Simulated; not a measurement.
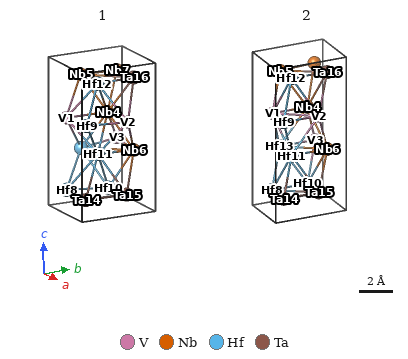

Two geometries of a crystal of Hf6Ta3Nb4V3 (a generated structure, set up in P1) (coarse preliminary run), drawn at one scale. One is the start of a relaxation, the other its converged end. A ball-and-stick model of the cell of the calculation, seen slightly off an axis.

Level of theory: DFT PBE, scalar-relativistic, plane waves, PAW. Set-up: plane-wave cutoff 420 eV; k-point mesh 3 × 3 × 2; occupations gaussian; smearing width 0.1 eV; mesh shifted by (0, 0, 0.5); no spin polarisation; cell and atoms relaxed; force threshold 0.04 eV/Å; at most 50 steps.

Which of the two is the end point?

Structure 1 is the relaxed one. Case: elements placed on the hcp lattice with like neighbours. The atom that moves furthest relative to the cell is Hf10 (0.61 Å roughly along [2 −1 0]). Largest moves by element: Hf 0.61 Å, V 0.56 Å, Ta 0.50 Å, Nb 0.46 Å. The drawn cell changes as follows: a 6.023 → 5.912 Å (−1.8 %), b 6.023 → 5.745 Å (−4.6 %), c 9.637 → 9.331 Å (−3.2 %), γ 120.0° → 107.3°; the volume changes by −0.1 %. Some distances before and after: V3–Hf9 4.262 → 3.107 Å, Nb4–Hf12 4.281 → 3.202 Å, Nb7–Hf9 4.304 → 3.231 Å, Nb4–Hf11 4.263 → 3.202 Å. New bonds form, among them: Hf10–Hf11 (4.22 → 3.28 Å), Hf10–Hf12 (4.19 → 3.21 Å), Hf13–Ta15 (4.22 → 3.19 Å), Hf8–Ta16 (4.18 → 3.46 Å). Bonds break, among them: Hf8–Ta15 (3.00 → 3.93 Å), V1–V2 (2.98 → 4.02 Å). The space group stays P1 (No. 1). The energy falls by 201 meV per atom in 19 accepted moves (21 points after the start). The largest force component goes from 1.1 to 0.025 eV/Å. The pressure goes from 1.79 to −0.04 GPa. The SCF was repeated twice at an unchanged geometry on a basis and grid sized afresh for the cell, which shifted the energy by 1.6 meV per atom at most.

Run time: the PBE cell relaxation behind this (16 atoms in its input) needed 4.1 min of wall time on 4 threads of Intel Xeon 6975P-C (Granite Rapids), with a peak memory of 1.6 GiB. Command: `dft run input.yaml --threads 4 --pin off --max-ram 9216MiB --backend cpu --events-out ev --progress --plain --runs-dir out`. The host was shared with other jobs. The program was a development build.
